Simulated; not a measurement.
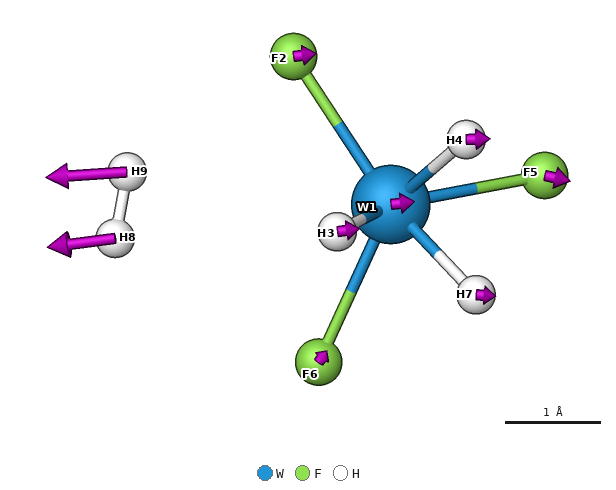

A relaxation of WH₅F₃. The starting structure is drawn; purple arrows show the displacements, at their true length. The two geometries are superimposed by the best rigid fit.

A ball-and-stick model, seen face on.

The run was meant to prepare an end point of a later path (reaction) calculation, from a guessed geometry; whether the relaxed structure still is that end point isn't judged here.

All numbers below come from an electronic-structure code, RHF/def2-SVP. Set-up: no spin polarisation; force threshold 0.03 eV/Å; at most 50 steps.

Question: What happened in the run?

Answer: Over 7 geometry steps the energy falls by 4.24 kcal/mol. Largest force component: 1.2 eV/Å at the start, 0.024 eV/Å at the end. The atom that moves furthest after the best rigid fit is H9 (0.87 Å). Largest moves by element: H 0.87 Å, F 0.29 Å, W 0.26 Å. Among the contacts that change: W1–H9 2.796 → 3.911 Å, W1–H8 2.925 → 3.918 Å, H8–H9 0.711 → 0.747 Å, W1–F2 1.865 → 1.875 Å. Among the angles between lasting bonds that change: F2–W1–F6 121.7° → 115.6°, F2–W1–F5 111.1° → 114.5°, F5–W1–F6 112.0° → 114.5°.

Limits of the set-up: Hartree-Fock leaves out electron correlation.

Timing: the run behind this (9 atoms in its input) needed 18 s (wall time) on one thread of AMD EPYC 7R43 (Zen 3), with a peak memory of 0.2 GiB. Launch command: `dft run input.yaml --threads 1 --pin off --max-ram 2048MiB --backend cpu --events-out ev --progress --plain --runs-dir out`. The host was shared, so the time is rough. The program was a development build.
